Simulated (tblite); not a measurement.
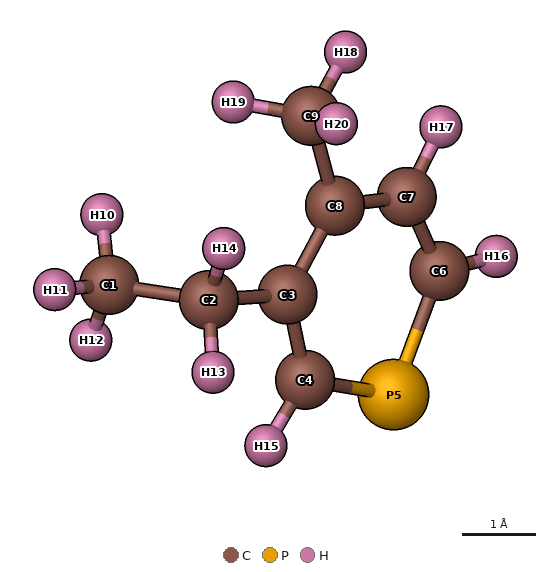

Starting structure of C₈H₁₁P. A ball-and-stick model, seen at a tilt.

Theory: tblite, GFN2-xTB geometry optimisation, gas phase.

```xyz
20

C    -2.4226    0.1961   -0.5525
C    -1.4732    0.6404    0.5336
C    -0.1888   -0.2109    0.5586
C    -0.2643   -1.3923    1.2851
P     1.0986   -2.6123    1.4753
C     2.3661   -1.7606    0.4678
C     2.1577   -0.5438   -0.1839
C     0.9626    0.2105   -0.1643
C     0.9631    1.5029   -0.9426
H    -1.9804    0.2820   -1.5393
H    -3.3322    0.8227   -0.5376
H    -2.7466   -0.8452   -0.4128
H    -1.9711    0.5571    1.5286
H    -1.2273    1.6986    0.4313
H    -1.1829   -1.6561    1.8169
H     3.3362   -2.2456    0.4018
H     3.0051   -0.1493   -0.7437
H     1.8596    1.6065   -1.5551
H     0.1059    1.5535   -1.6230
H     0.9290    2.3564   -0.2473
```

### What does the optimiser find from here?

The atom that moves furthest after the best rigid fit is H16 (0.13 Å). By element the largest moves are H 0.13 Å, C 0.10 Å, P 0.10 Å. Among the contacts that change: C4–P5 1.839 → 1.730 Å, P5–C6 1.829 → 1.731 Å, C2–C3 1.541 → 1.508 Å, C3–C8 1.423 → 1.399 Å. Bond angles that change, for instance: C3–C4–H15 120.3° → 117.2°, H13–C2–H14 104.9° → 107.7°, C3–C4–P5 125.3° → 127.4°. Over 53 geometry steps the energy falls by 0.390 eV.

Final geometry:

```xyz
20

C    -2.3786    0.1725   -0.5575
C    -1.4415    0.6398    0.5582
C    -0.1787   -0.1840    0.5671
C    -0.2060   -1.3653    1.2872
P     1.0606   -2.5344    1.4351
C     2.2662   -1.7596    0.4642
C     2.1041   -0.5540   -0.1810
C     0.9473    0.2187   -0.1595
C     0.9447    1.5096   -0.9269
H    -1.9017    0.2686   -1.5304
H    -3.2910    0.7644   -0.5595
H    -2.6436   -0.8727   -0.4139
H    -1.9517    0.5253    1.5172
H    -1.2150    1.6976    0.4268
H    -1.1198   -1.5986    1.8227
H     3.2159   -2.2706    0.3659
H     2.9437   -0.1767   -0.7538
H     1.8622    1.6118   -1.5021
H     0.1028    1.5580   -1.6151
H     0.8747    2.3602   -0.2478
```

The end point in the same view:

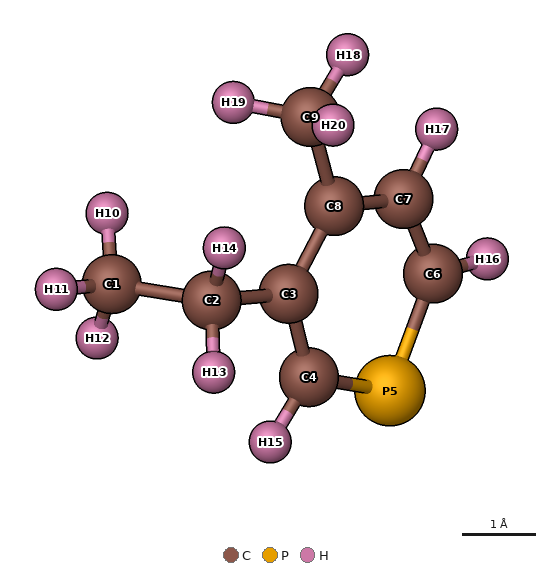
